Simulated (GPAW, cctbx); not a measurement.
# How the cutoff changes the density of ZnPt₃

ZnPt₃ (space group Pm3̄m, No. 221), with a = 3.930 Å. Three structure factors of the conventional cell, by PBE in GPAW, with cutoffs from 250 eV to 750 eV on a 6 × 6 × 6 mesh. The geometry is the one relaxed with PBE.

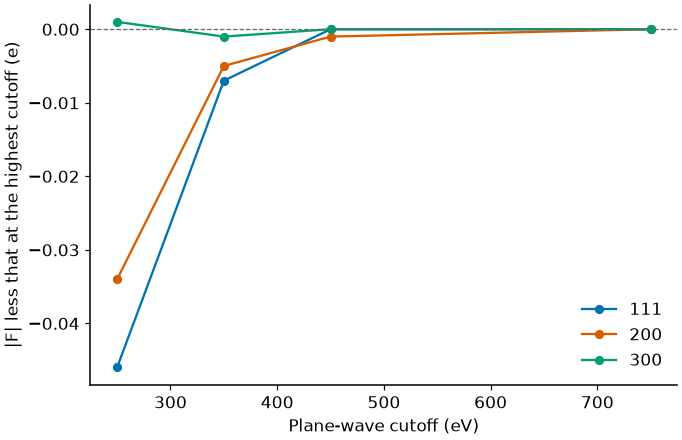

At 250 eV the worst of the three is off by 0.046 e from the last run. From 450 eV on, all three stay within 0.005 e of it. Bonding changes these structure factors by 0.58, 0.46 and 0.11 e.

Unless a measurement is named, the values are calculated.

Run times and hardware (ZnPt3), on shared hosts:

| program | run | level | atoms | k-mesh | cutoff | hardware | runs | wall time |
| --- | --- | --- | --- | --- | --- | --- | --- | --- |
| GPAW | SCF and density | PBE | 4 | 6×6×6 | 450 eV | 4 MPI ranks of Arm Neoverse N1 | 1 | 17 s |
| cctbx | structure factors | – | – | – | – | 1 thread of Arm Neoverse N1 | 3 | 0.45 to 0.47 s each |
| GPAW | SCF and density | PBE | 4 | 6×6×6 | 250 eV | 4 MPI ranks of Arm Neoverse N1 | 1 | 20 s |
| GPAW | SCF and density | PBE | 4 | 6×6×6 | 350 eV | 4 MPI ranks of Arm Neoverse N1 | 1 | 18 s |
| GPAW | SCF and density | PBE | 4 | 6×6×6 | 750 eV | 4 MPI ranks of Arm Neoverse N1 | 1 | 29 s |

Each time is that of one step. Some steps read the files of earlier runs, which need not all be listed here.
